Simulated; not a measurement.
# How the atoms of SnS₂ vibrate

A single layer of SnS₂ with a hexagonal cell, 3.0 Å from its lowest to its highest nuclei. The arrows show how the atoms move in one of the vibrations at the zone centre; half a period later all arrows turn round. Modes computed with PBE+D3(BJ) by linear response (a plane-wave cutoff of 420 eV and 9 × 9 × 1 k-points).

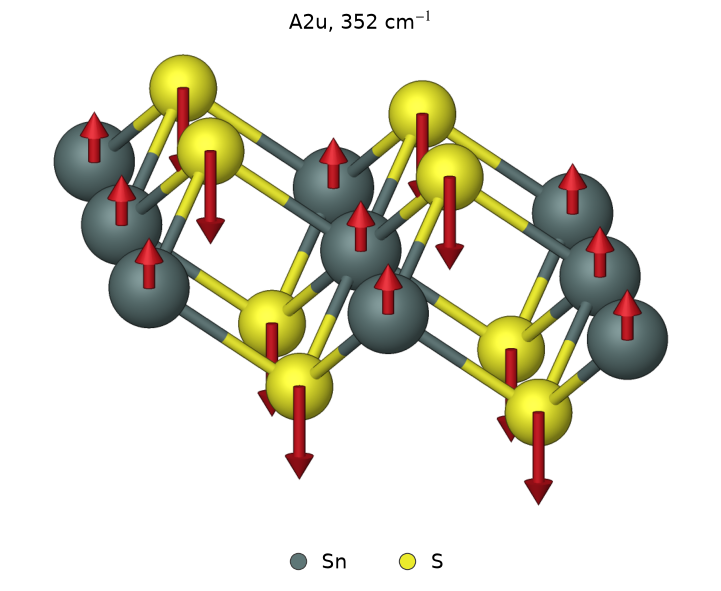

The A2u mode at 352 cm⁻¹: S has 65 % of the kinetic energy.

Measured cost: 13 s on 8 threads of Arm Neoverse V2, shared host (DFPT phonons, PBE+D3(BJ), SnS2, 3 atoms, k-mesh 9×9×1, cutoff 420 eV).
